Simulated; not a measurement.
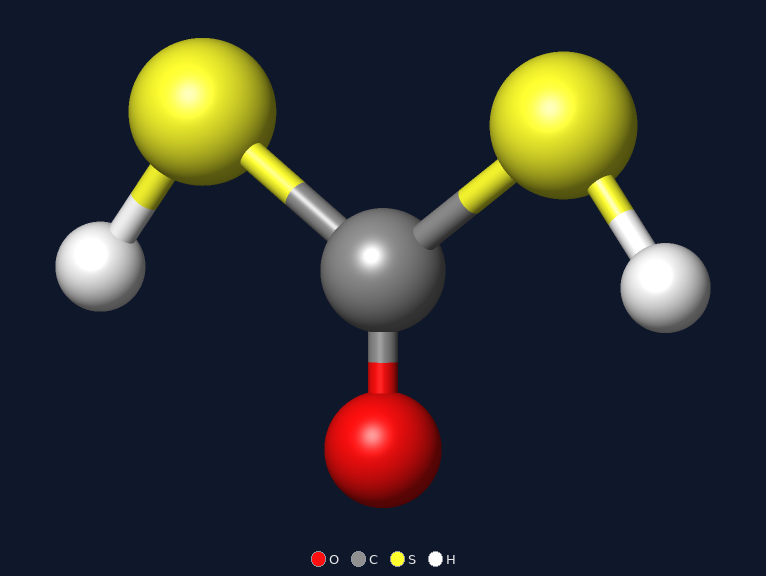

Rendered structure (ball-and-stick style). Every bond is drawn as one stick, whatever its order.

Description:

It has 6 atoms: 1 carbon, 2 hydrogen, 1 oxygen and 2 sulfur (CH₂OS₂). The point group is C2v. All atoms lie on one plane. Coordination: 1 C trigonal planar; 2 S bent.

The parts below concern this one geometry. Atoms keep their numbers from picture to picture. The geometry was computed by an optimisation with PBE0-D4/def2-TZVP.

## Geometry

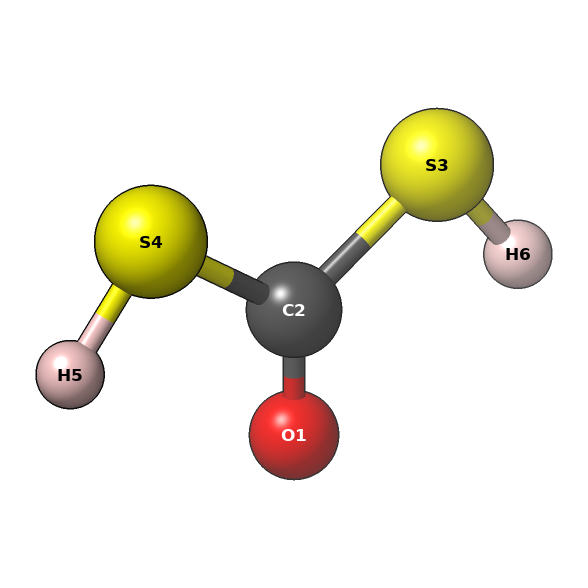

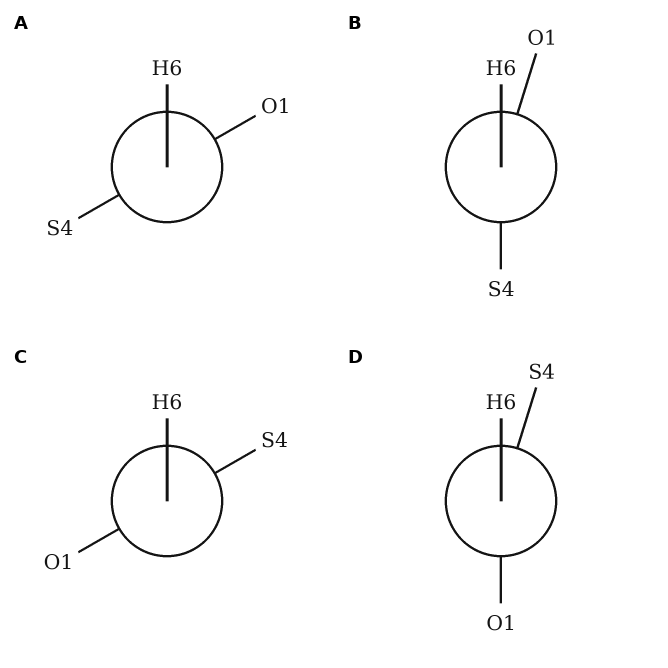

Atoms fade into the background with distance from the viewer. Bonds that would overlap in a projection are set slightly apart.

Which Newman projection shows the view along S3–C2, with S3 in front?

Answer. B. The torsion angle H6–S3–C2–S4 is 180°, antiperiplanar (anti).

## Dipole moment

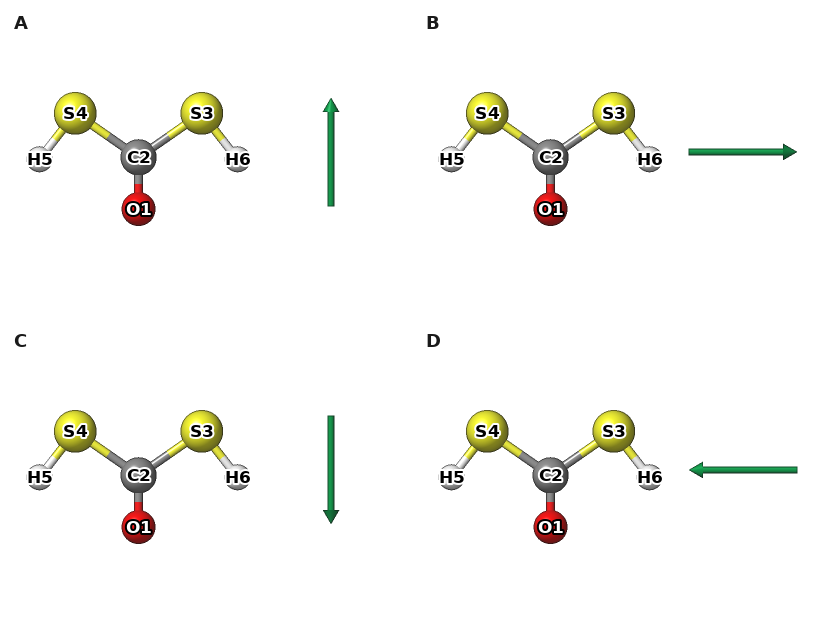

The same molecule four times, each with an arrow. Level of theory: RKS PBE0-D4/def2-TZVP.

Which arrow points along the dipole moment, from the negative to the positive end?

Answer. A. The dipole moment is 0.62 D; it points from the side of O1 to the side of S3, S4 (the outermost atoms at the two ends).

## Electronic properties

Method: RKS PBE0-D4/def2-TZVPP.

Give the HOMO–LUMO gap at this level.

Answer. 7.03 eV.

Give the HOMO energy (Kohn–Sham orbital) at this level.

Answer. −7.93 eV.

## Charges

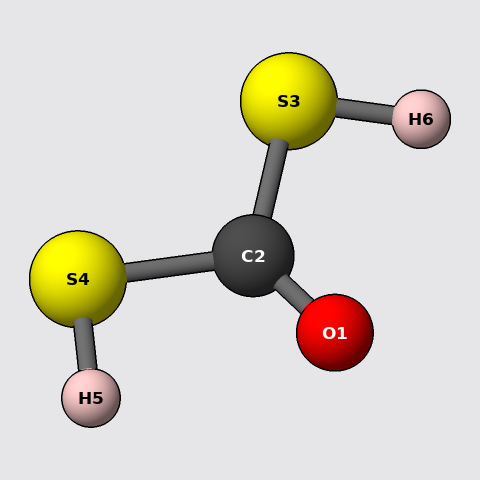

The questions are on Mulliken charges. Method: RKS PBE0-D4/def2-TZVP.

Which atom carries the highest charge (most positive or least negative)?

Answer. C2 (0.20 e).

And the lowest?

Answer. O1 (−0.27 e).

List the Mulliken charges.

```json
{"atom": "O1", "value (e)": "−0.27"}
{"atom": "C2", "value (e)": "0.20"}
{"atom": "S3", "value (e)": "−0.15"}
{"atom": "S4", "value (e)": "−0.15"}
{"atom": "H5", "value (e)": "0.18"}
{"atom": "H6", "value (e)": "0.18"}
```

Mulliken values depend strongly on the basis set and can even reverse the polarity of a bond.

Wall-clock times with 6 atoms in the input: PBE0-D4/def2-TZVPP, 1.4 s; PBE0-D4/def2-TZVP relaxation, 9 s; PBE0-D4/def2-TZVP vibrational analysis, 37 s. They ran on 4 threads (processor not recorded). Each time covers all that its run computed. The program was a development build.
